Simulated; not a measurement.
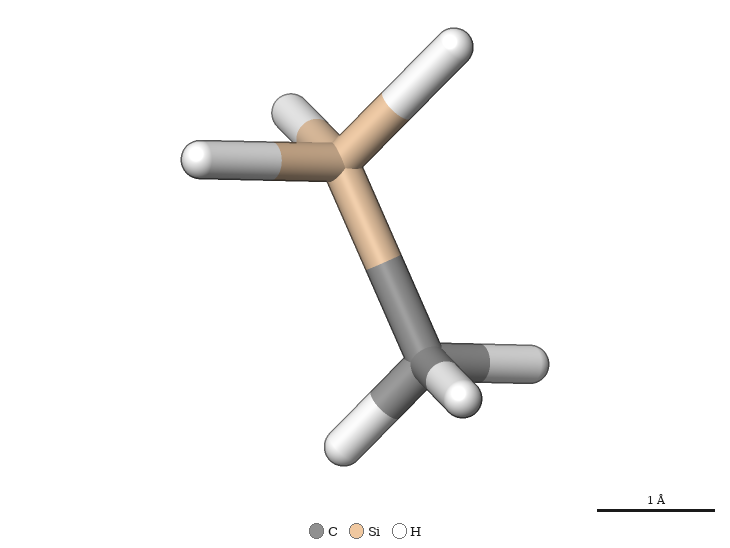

Rendered structure (stick style).

What does the picture show?

It has 8 atoms: 1 carbon, 6 hydrogen and 1 silicon (CH6Si). The point group is C3v. Coordination: 1 C tetrahedral; 1 Si tetrahedral.

More results for the same structure follow; atom numbers are the same in all pictures, views and colours differ. The computed structure is the end point of a PBE0-D4/def2-TZVP optimisation.

### Shape

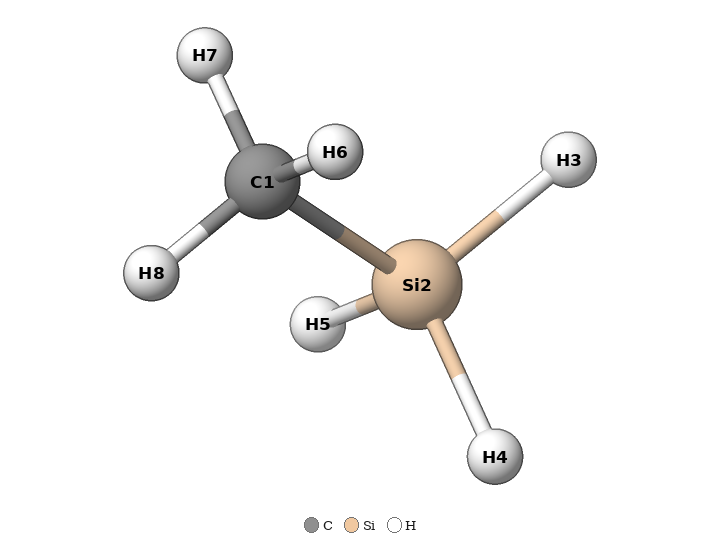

Atoms carry their numbers in the input.

Give these bond angles: Si2–C1–H6, H6–C1–H7, C1–Si2–H3, H3–Si2–H4.

| angle | degrees |
| --- | --- |
| Si2–C1–H6 | 110.8 |
| H6–C1–H7 | 108.1 |
| C1–Si2–H3 | 110.7 |
| H3–Si2–H4 | 108.2 |

### Dipole moment

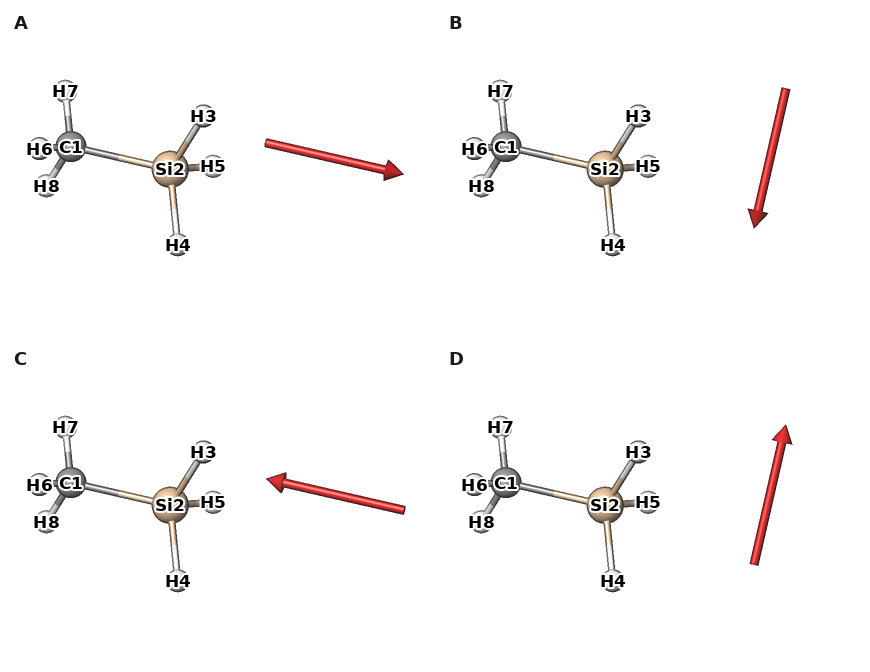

The same molecule four times, each with an arrow. Level of theory: RKS PBE0-D4/def2-TZVP.

Question: Which arrow points along the dipole moment, from the negative to the positive end?

Answer: C. The dipole moment is 0.83 D; it points from the side of H3, H4, H5 to the side of H6, H7, H8 (the outermost atoms at the two ends).

### Charges

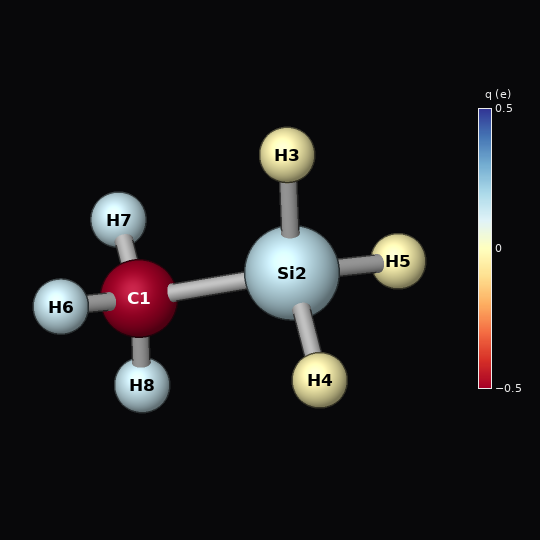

Atoms are coloured by their Mulliken charges. Level of theory: RKS PBE0-D4/def2-TZVP.

Question: Which atom carries the highest charge (most positive or least negative)?

Answer: Si2 (0.16 e).

Question: And the lowest?

Answer: C1 (−0.50 e).

List the Mulliken charges.

```
atom  value (e)
  C1      −0.50
 Si2       0.16
  H3      −0.03
  H4      −0.03
  H5      −0.03
  H6       0.14
  H7       0.14
  H8       0.14
```

### Thermal motion

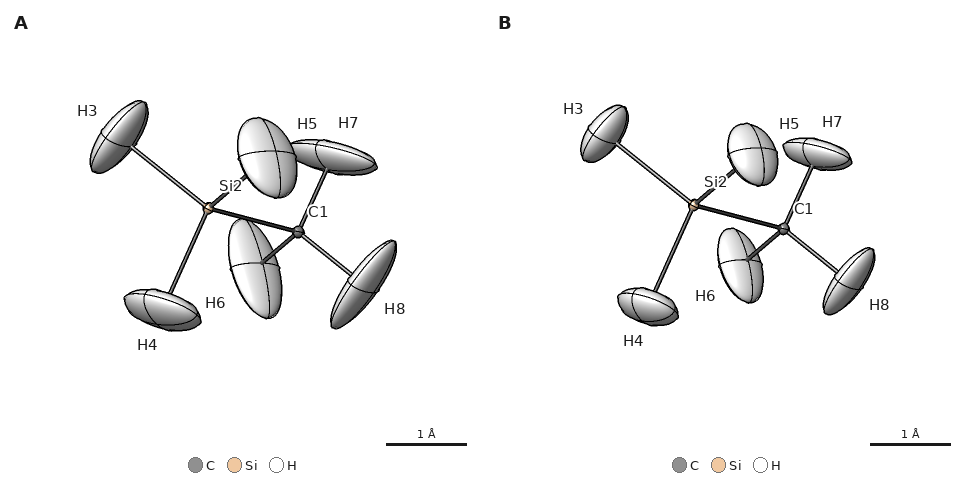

Displacement ellipsoids at the 50 % level, scaled by 1.5, from the internal vibrations of the free molecule (harmonic, no overall translation or rotation; no half-axis is drawn under 0.075 Å). Vibrations computed with RKS PBE0-D4/def2-TZVP. One panel is for 298 K, the other for 600 K.

Question: Which panel is for 600 K?

Answer: A.

Question: How much does the mean-square displacement of H7 grow, and why?

Answer: U_eq goes from 0.0246 to 0.0396 Å², a factor of 1.6. Modes below kT (417 cm⁻¹ at 600 K) grow about in proportion to T, and the lowest lies at 199 cm⁻¹; the mean-square amplitude of a mode is its zero-point value times coth(ħω/2kT), which comes close to 1 only above about 3kT.

Mulliken values depend strongly on the basis set and can even reverse the polarity of a bond.

Wall times with 8 atoms in the input: PBE0-D4/def2-TZVP relaxation, 1.5 s; PBE0-D4/def2-TZVP vibrational analysis, 10 s. They ran on 8 threads of Arm Neoverse V2. Launch command: `dft run in.yaml --threads 8 --pin off --events-out ev --progress --plain --max-ram 19148MiB`. This isn't a like-for-like benchmark. The hosts were shared, so the times are rough. The program was a development build.
